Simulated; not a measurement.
# Atoms in CuCl

CuCl (space group Cmme, No. 67), with a = 5.000 Å, b = 12.907 Å and c = 5.204 Å. Cell and atoms were relaxed with PBEsol.

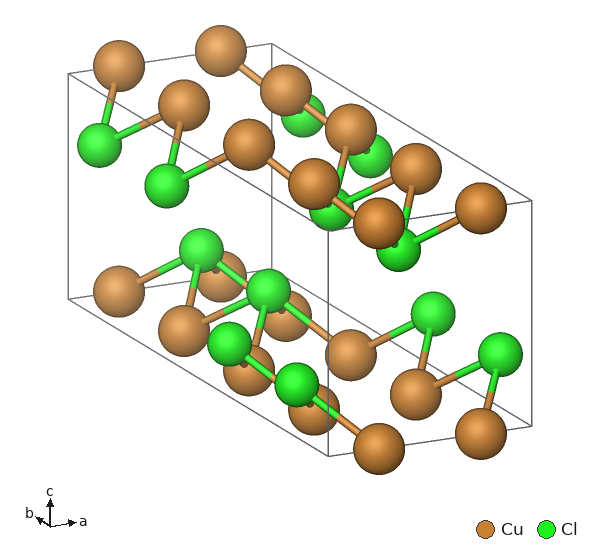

The picture shows more atoms than one cell owns: a corner is shared by eight cells, an edge by four and a face by two. That gives:

| element | place | drawn | share of each | atoms |
| --- | --- | --- | --- | --- |
| Cu | on an edge | 8 | 1/4 | 2 |
| Cu | on a face | 12 | 1/2 | 6 |
| Cl | on a face | 8 | 1/2 | 4 |
| Cl | inside | 4 | 1 | 4 |

So the cell holds 8 Cu and 8 Cl, which is eight formula units of CuCl.

Its volume is 335.82 Å³ and the atoms in it weigh 791.97 u, so the density is 791.97 × 1.6605 / 335.82 = 3.92 g/cm³.

This arrangement was built for the calculation; it isn't taken from a measured crystal.

Measured cost: 69 s on 4 threads of Arm Neoverse V1, shared host (cell relaxation, PBEsol, CuCl, 8 atoms, k-mesh 6×6×6, cutoff 420 eV).
